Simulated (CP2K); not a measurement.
# Thiourea: bond lengths and angles

Thiourea (CH₄N₂S), its geometry optimised with PBE in CP2K. Hydrogen atoms carry no label.

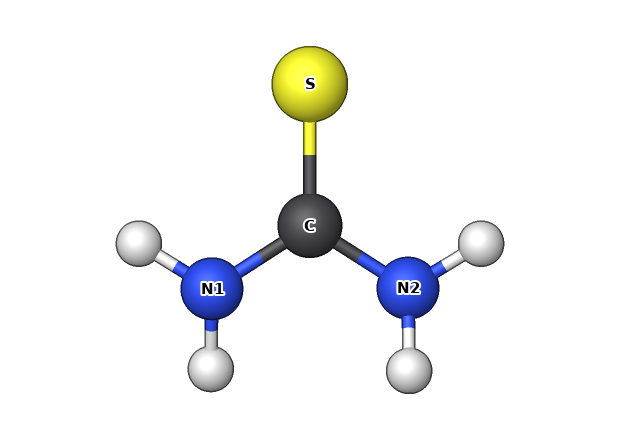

All atoms other than hydrogen lie in one plane, to within 0.01 Å. Among the bonds without hydrogen the shortest is a C–N bond with 1.373 Å, the longest a C–S bond with 1.665 Å.

| bond | length (Å) |
| --- | --- |
| N1–C | 1.373 |
| C–N2 | 1.373 |
| C–S | 1.665 |

| angle | degrees |
| --- | --- |
| N1–C–N2 | 114.7 |
| N1–C–S | 122.6 |
| N2–C–S | 122.6 |

Run time: 2.3 min on 2 threads of Arm Neoverse V2, shared host (CP2K, relaxation, PBE, CH4N2S, 8 atoms, basis TZV2P-MOLOPT).
